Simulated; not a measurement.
# Calculations on ZrH₃OCl₂F

**1. Relaxation**

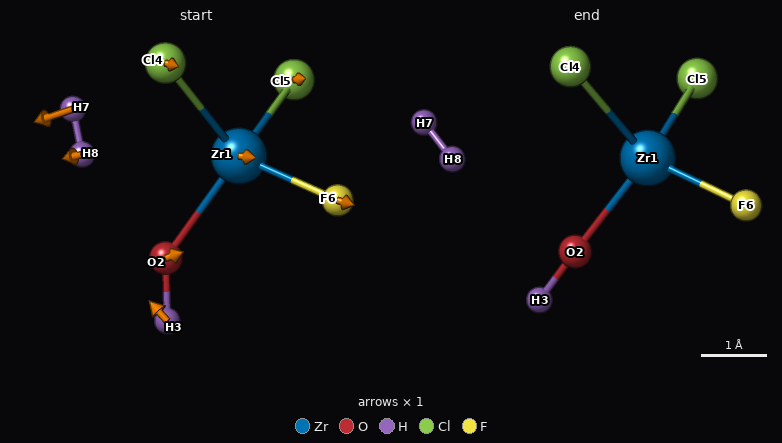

The structure of ZrH3OCl2F before (left) and after (right) a relaxation, at one scale. The orange arrows give the displacements, at their true length.

The picture is a ball-and-stick view, seen at a tilt.

The run was meant to prepare an end point of a later path (reaction) calculation, from a guessed geometry; whether the relaxed structure still is that end point isn't judged here.

Level of theory: RKS BLYP-D4/def2-SVP.

Input file:
```yaml
crystal:
  periodic: [false, false, false]
  atoms:
    - { symbol: Zr, position_ang: [-0.099055, -0.096431, -0.03508] }
    - { symbol: O, position_ang: [-0.19421, -0.073737, 1.97697] }
    - { symbol: H, position_ang: [-0.654862, -0.492726, 2.724436] }
    - { symbol: Cl, position_ang: [2.123005, -0.33033, -0.831805] }
    - { symbol: Cl, position_ang: [-1.191068, 1.778375, -0.986634] }
    - { symbol: F, position_ang: [-1.062871, -1.625286, -0.636487] }
    - { symbol: H, position_ang: [1.374319, 2.222474, 1.288768] }
    - { symbol: H, position_ang: [1.028342, 1.757062, 1.717531] }
basis:
  gaussian: { orbitals: def2-SVP }
hamiltonian:
  xc: blyp
  dispersion: d4
relax:
  f_tol: 0.03
  max_steps: 50
output:
  orbitals: {}
```

Run as
```bash
dft run input.yaml --threads 2 --pin off --max-ram 3072MiB --backend cpu --events-out ev --progress --plain --runs-dir out
```

Q: What changed between the two?

A: The atom that moves furthest after the best rigid fit is H7 (0.75 Å). By element the largest moves are H 0.75 Å, O 0.33 Å, F 0.31 Å, Zr 0.31 Å, Cl 0.25 Å. Among the contacts that change: Zr1–H7 3.050 → 4.035 Å, Zr1–H8 2.789 → 3.480 Å, Zr1–O2 2.014 → 1.913 Å, H7–H8 0.721 → 0.766 Å. Bond angles that change, for instance: Zr1–O2–H3 141.7° → 178.6°, Cl5–Zr1–F6 106.0° → 108.7°, O2–Zr1–Cl4 112.4° → 110.0°. Over 17 accepted moves (19 points after the start) the energy falls by 0.199 eV. Largest force component: 1.6 eV/Å at the start, 0.022 eV/Å at the end. The line search rejected the trial steps at points 12, 13 of the run, counted from 0. The forces were under the threshold at step 8 (counted from 0), but the run went on from there.

Limits of the set-up: the start holds two separate molecules, 2.2 Å apart at their closest, whose relative position is a soft coordinate.

**2. Relaxation**

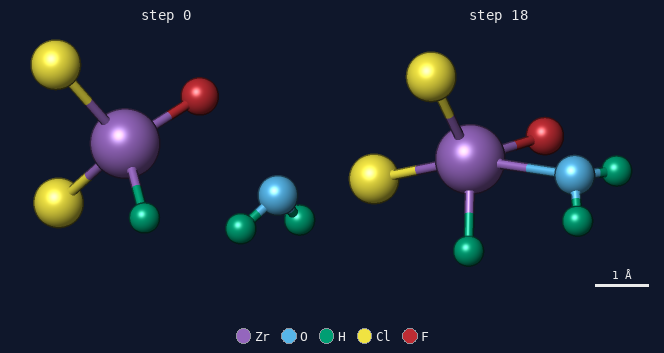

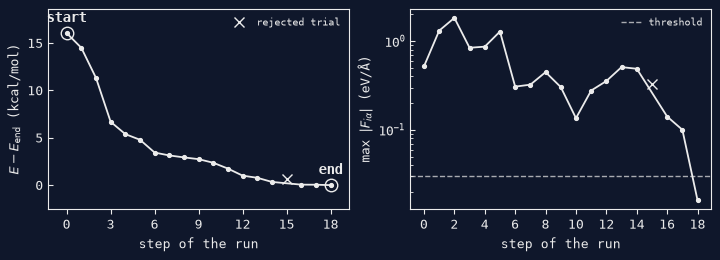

First and last geometry of a relaxation of ZrH3OCl2F, with the history of the run. A ball-and-stick model, seen from a free direction.

The run was meant to prepare an end point of a later path (reaction) calculation, from a guessed geometry; whether the relaxed structure still is that end point isn't judged here.

All numbers below come from RKS BLYP-D4/def2-SVP. Set-up: no spin polarisation; force threshold 0.03 eV/Å; at most 50 steps.

Question: What do the curves and the structures tell?

Answer: It converged. An H atom moves most after the best rigid fit: 1.02 Å. Largest moves by element: H 1.02 Å, Cl 0.91 Å, F 0.89 Å, O 0.78 Å, Zr 0.40 Å. Some distances before and after: O–Zr 3.259 → 2.372 Å, H–Zr 3.641 → 2.879 Å, H–Zr 3.069 → 2.903 Å, F–Zr 1.911 → 1.933 Å. New bonds form, among them: O–Zr (3.26 → 2.37 Å). Bond angles that change, for instance: Cl–Zr–F 111.7° → 120.9°, Cl–Zr–H 99.5° → 93.3°, Cl–Zr–H 105.8° → 111.8°. After 17 accepted moves (18 points after the start) the energy has fallen by 16.1 kcal/mol. The largest force component goes from 0.52 to 0.016 eV/Å. The line search rejected the trial step at point 15 of the run, counted from 0. Cost: 69 s on 2 threads of Arm Neoverse V1, with other jobs on the host, peak memory 0.16 GiB.

**3. Path**

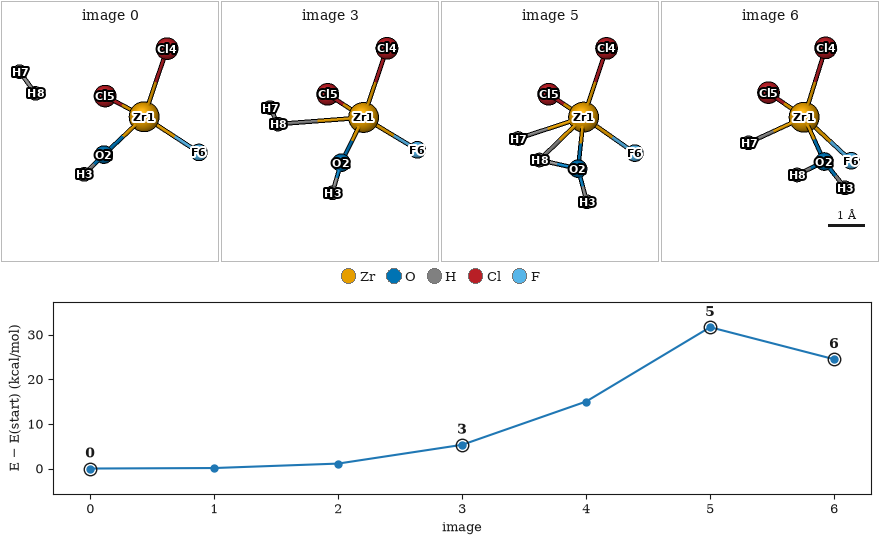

A search for the minimum-energy path of ZrH₃OCl₂F, made up at the start of ZrHOCl2F and H₂ by the nudged elastic band. Images are numbered from 0 (start) to 6 (end). The picture is a ball-and-stick view, seen at a tilt.

All numbers below come from an electronic-structure code, RKS BLYP-D4/def2-SVP. Run with 5 movable images; climbing image; force threshold 0.05 eV/Å; iteration limit 60; starting path through a guess of the saddle point.

### Read off the barrier and say what moves.

Breaking: H7–H8 (0.77 → 1.09 at the top → 2.39 Å). Forming: O2–H8 (2.64 → 1.20 at the top → 0.98 Å), Zr1–H7 (4.04 → 2.03 at the top → 1.87 Å). The energy climbs by 31.7 kcal/mol to image 5 and then falls by 7.2 kcal/mol, so the end point sits at +24.5 kcal/mol. The band converged in 19 iterations, with a climbing image at the top. At the top, the vibrational analysis gives one imaginary mode (984i cm⁻¹), as a transition state must have.

Limits of the set-up: the start holds two separate molecules, 2.6 Å apart at their closest, whose relative position is a soft coordinate.

The run took 5 min on 2 threads of Arm Neoverse V1 (shared host), peak memory 0.17 GiB.
